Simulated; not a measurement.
**Two runs on C₄H₆Cl₄GeN₂**

System: C₄H₆Cl₄GeN₂ (trans-Ge(NCMe)2Cl4).
Method of the first run: RKS B97M-V/def2-TZVP.

The geometry comes from this level: PBE-D4/def2-SVP. Text and figures count atoms from 1; the logs count them from 0 in places.

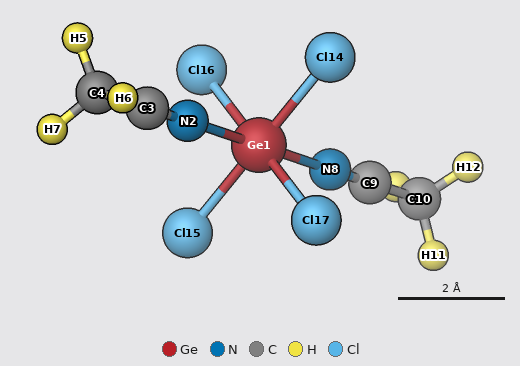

Fig. 1: The structure as given in the input (ball-and-stick view, seen at a tilt; atoms are numbered from 1 in the order of the input). Sticks mark near contacts.

**The input, the first run**
```yaml
crystal:
  periodic: [false, false, false]
  atoms:
    - {symbol: Ge, position_ang: [0.010346, -0.001454, 0.000050]}
    - {symbol: N, position_ang: [0.024972, -0.015392, 2.127119]}
    - {symbol: C, position_ang: [0.003059, -0.009305, 3.289994]}
    - {symbol: C, position_ang: [-0.023203, -0.002299, 4.738547]}
    - {symbol: H, position_ang: [0.488172, 0.903145, 5.121631]}
    - {symbol: H, position_ang: [0.492574, -0.901256, 5.130820]}
    - {symbol: H, position_ang: [-1.071810, -0.002903, 5.097155]}
    - {symbol: N, position_ang: [-0.007656, 0.012811, -2.126774]}
    - {symbol: C, position_ang: [-0.000401, 0.009129, -3.289838]}
    - {symbol: C, position_ang: [0.008499, 0.004898, -4.738608]}
    - {symbol: H, position_ang: [-0.622003, -0.823612, -5.118242]}
    - {symbol: H, position_ang: [1.043943, -0.131011, -5.109471]}
    - {symbol: H, position_ang: [-0.388723, 0.965654, -5.122291]}
    - {symbol: Cl, position_ang: [2.262061, 0.000468, -0.022408]}
    - {symbol: Cl, position_ang: [-2.242154, -0.006314, 0.026310]}
    - {symbol: Cl, position_ang: [0.009600, 2.250858, 0.016098]}
    - {symbol: Cl, position_ang: [0.012714, -2.253417, -0.020083]}
basis:
  gaussian: {orbitals: def2-TZVP, initial_orbitals: start.molden}
hamiltonian: {xc: {name: B97M-V}}
scf: {omitted_lower_state_checks: [starts]}
output: {orbitals: {seedname: orbitals}}
```

Command:
```bash
dft run in.yaml --threads 4 --pin off --events-out ev --progress --plain --max-ram 6963MiB
```

Hardware: 4 threads of Arm Neoverse V1, 23 GiB of memory available, shared host.

**Output (the first run)**
```
Functional definition: B97M-V
  parameter cx00 = 1.000
  parameter cx01 = 1.308
  parameter cx02 = 1.901
  parameter cx10 = 0.416
  parameter cx11 = 3.070
  parameter css00 = 1.000
  parameter css02 = -1.855
  parameter css10 = -5.668
  parameter css32 = -20.497
  parameter css42 = -20.364
  parameter cos00 = 1.000
  parameter cos01 = 1.573
  parameter cos03 = -6.298
  parameter cos10 = 2.535
  parameter cos32 = -6.427
  parameter b = 6.0
  parameter c = 0.01
  gx(w, u) = cx00 + cx01*u + cx02*u^2 + (cx10 + cx11*u)*w
  gss(w, u) = css00 + css02*u^2 + css10*w + (css32*w^3 + css42*w^4)*u^2
  gos(w, u) = cos00 + cos01*u + cos03*u^3 + cos10*w + cos32*w^3*u^2
  exchange = spin_sum(e_x_unif_s*gx(b97_w, b97_u_x))
  correlation = spin_sum(e_c_pw_mod_same_spin*gss(b97_w, b97_u_same))
      + integral(e_c_pw_mod_opposite_spin*gos(b97_w_opposite, b97_u_opposite)) + vv10(b, c)
these checks for a lower state are left out or cut short: starts
2676 factors; their error is unknown
mean field evaluation 1: about -113817.9329 eV, gradient 3.2e1 eV
mean field evaluation 2: about -113818.3376 eV, gradient 5.0e-1 eV
mean field evaluation 4: about -113818.2975 eV, gradient 5.8e-1 eV
mean field evaluation 8: about -113818.2980 eV, gradient 3.3e-5 eV
mean field -113818.29801083 eV, -4182.7453030847 hartree, gradient 3.3e-5 eV, S^2 0.000000; 0 other end points of the search recorded, 0 dependent functions left out
reference -113818.29809962 eV, -4182.7453063477 hartree; 72, 72 occupied and 346, 346 virtual orbitals, 2676 factors
Total energy: -113818.29809962 eV, -4182.7453063477 hartree
Checks for a lower state left out: starts
```

For the second run the input was changed thus:
```diff
+total_charge: -1
+magnetization: {spin_polarized: true, initial_magnetization: 1}
```

What does this change do to the results?

The two differ by one electron: at this geometry, adding it changes the energy by 0.04 eV. The HOMO goes from −5.94 to 2.14 eV. The LUMO goes from −2.22 to 2.27 eV. On the same kind of shared host the second run took about 5.8 times as long.

**Output (the second run)**
```
Functional definition: B97M-V
  parameter cx00 = 1.000
  parameter cx01 = 1.308
  parameter cx02 = 1.901
  parameter cx10 = 0.416
  parameter cx11 = 3.070
  parameter css00 = 1.000
  parameter css02 = -1.855
  parameter css10 = -5.668
  parameter css32 = -20.497
  parameter css42 = -20.364
  parameter cos00 = 1.000
  parameter cos01 = 1.573
  parameter cos03 = -6.298
  parameter cos10 = 2.535
  parameter cos32 = -6.427
  parameter b = 6.0
  parameter c = 0.01
  gx(w, u) = cx00 + cx01*u + cx02*u^2 + (cx10 + cx11*u)*w
  gss(w, u) = css00 + css02*u^2 + css10*w + (css32*w^3 + css42*w^4)*u^2
  gos(w, u) = cos00 + cos01*u + cos03*u^3 + cos10*w + cos32*w^3*u^2
  exchange = spin_sum(e_x_unif_s*gx(b97_w, b97_u_x))
  correlation = spin_sum(e_c_pw_mod_same_spin*gss(b97_w, b97_u_same))
      + integral(e_c_pw_mod_opposite_spin*gos(b97_w_opposite, b97_u_opposite)) + vv10(b, c)
these checks for a lower state are left out or cut short: starts
2676 factors; their error is unknown
mean field evaluation 1: about -113817.8548 eV, gradient 2.3e1 eV
mean field evaluation 2: about -113818.2691 eV, gradient 5.3e-1 eV
mean field evaluation 4: about -113818.2945 eV, gradient 4.9e-1 eV
mean field evaluation 8: about -113818.2596 eV, gradient 9.5e-3 eV
mean field evaluation 16: about -113818.2596 eV, gradient 1.0e-5 eV
mean field -113818.25961181 eV, -4182.7438919467 hartree, gradient 5.8e-6 eV, S^2 0.751173; 0 other end points of the search recorded, 0 dependent functions left out
reference -113818.25970622 eV, -4182.7438954162 hartree; 73, 72 occupied and 345, 346 virtual orbitals, 2676 factors
Total energy: -113818.25970622 eV, -4182.7438954162 hartree
Checks for a lower state left out: starts
```

**The two runs side by side**

```tsv
quantity	the first run	the second run
outcome	converged	converged
total energy (hartree)	−4182.745306	−4182.743895
HOMO (eV)	−5.94	2.14
LUMO (eV)	−2.22	2.27
basis functions	418	418
⟨S²⟩	–	0.751
wall time (shared host)	41 s	3.9 min
```

For the second run: The highest filled orbital lies above zero: either the extra electron isn't bound at this level, or the self-interaction error of the functional lifts the level.
